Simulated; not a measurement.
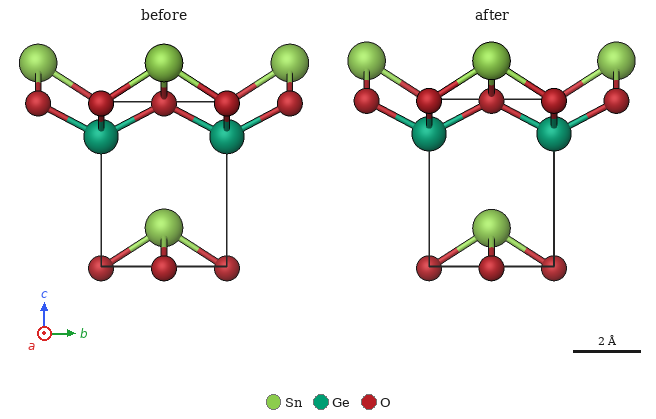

The structure of crystalline SnGeO2 (a generated structure, set up in P4mm) before (left) and after (right) a relaxation, at one scale.

Style: ball-and-stick. Shown: the cell of the calculation, along the a axis.

Computed with DFT PBE, scalar-relativistic, plane waves, PAW.

Input file:
```yaml
crystal:
  lattice:
    - [3.7950126352, 0.0, 0.0]
    - [0.0, 3.7950126352, 0.0]
    - [0.0, 0.0, 4.9710824028]
  atoms:
    - { symbol: Sn, position: [0.5, 0.5, 0.2344645411] }
    - { symbol: Ge, position: [0.0, 0.0, 0.787759498] }
    - { symbol: O, position: [0.0, 0.5, 0.9888874805] }
    - { symbol: O, position: [0.5, 0.0, 0.9888874805] }
basis:
  ecutwfc: 420
kpoints:
  mp_grid: { grid: [8, 8, 6] }
hamiltonian:
  xc: pbe
scf:
  occupations: { method: gaussian, width: 0.02 }
output:
  forces: true
  stress: true
  eigenvalues: true
relax:
  adjacent_minimum: "off"
  f_tol: 0.01
  max_steps: 30
  cell: { stress_tol: 0.1, fix: [volume] }
```

Command:
```bash
dft run input.yaml --threads 1 --pin off --max-ram 3072MiB --backend cpu --events-out ev --progress --plain --runs-dir out
```

**What changed between the two?**

Sn1 moves most relative to the cell: 0.030 Å along −c. By element the largest moves are Sn 0.030 Å, Ge 0.025 Å, O 0.003 Å. The drawn cell changes at constant volume: a = b 3.795 → 3.766 Å (−0.8 %), c 4.971 → 5.048 Å (+1.5 %). Some distances before and after: Sn1–O3 2.256 → 2.237 Å, Ge2–O3 2.145 → 2.129 Å. The space group stays P4mm (No. 99). After 4 accepted moves (5 points after the start) the energy has fallen by 3.3 meV per atom. Largest force component: 0.39 eV/Å at the start, 0.0014 eV/Å at the end. Pressure: −2.80 GPa at the start and −0.91 GPa at the end. At 1 point the geometry stayed and the basis and grid were re-selected for the new cell (energy shift of 0.1 meV per atom at most each time). Cost: 71 s on 1 thread of Arm Neoverse V2, with other jobs on the host, peak memory 0.42 GiB.

Limits of the set-up: without a dispersion correction the spacing of layers or molecules that only dispersion holds together is unreliable.
